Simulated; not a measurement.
# TiSi₂N₄ and TiGe₂N₄: how the bands change down the column

TiSi₂N₄ and TiGe₂N₄ in single layers of one structure, both calculated with the PBE functional. They differ in one element alone, Si and Ge, which stand in one column of the periodic table. Each panel has its zero at its own valence-band top.

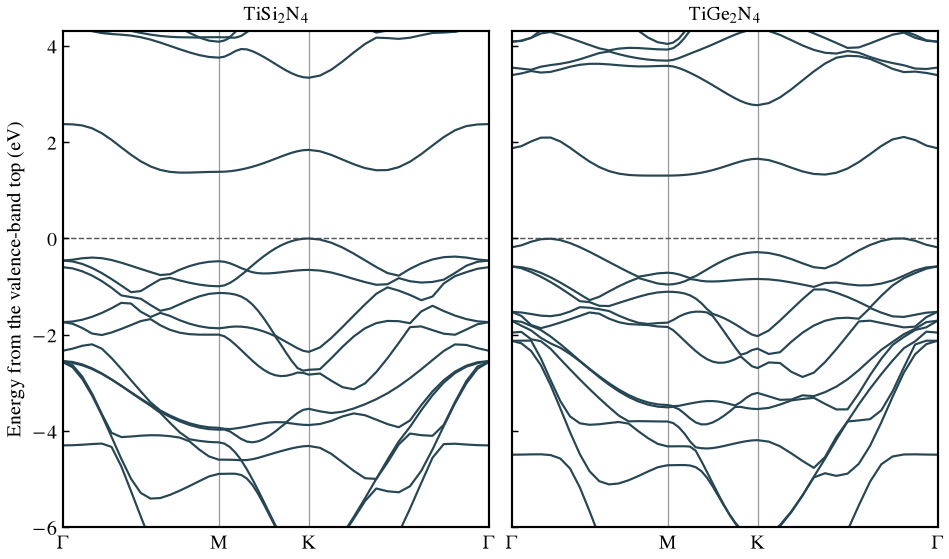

| compound | a (Å) | gap on the path (eV) | kind | valence top | conduction bottom |
| --- | --- | --- | --- | --- | --- |
| TiSi₂N₄ | 2.92 | 1.37 | indirect | K | between M and Γ (about 25 % of the way from M) |
| TiGe₂N₄ | 3.04 | 1.31 | indirect | between Γ and K (about 19 % of the way from Γ) | M |

From TiSi₂N₄ to TiGe₂N₄ the gap falls, from 1.37 to 1.31 eV. Both gaps are indirect on this path. Spin–orbit coupling is left out, which matters most for the heaviest of them.

Run times and hardware (SCF, bands and DOS, PBE-D3(BJ), 7 atoms, k-mesh 18×18×1, cutoff 420 eV), on shared hosts:

| formula | hardware | wall time |
| --- | --- | --- |
| TiSi2N4 | 2 threads of Arm Neoverse V2 | 22 s |
| TiGe2N4 | 2 threads of Intel Xeon Platinum 8375C at 2.90GHz (Ice Lake) | 29 s |
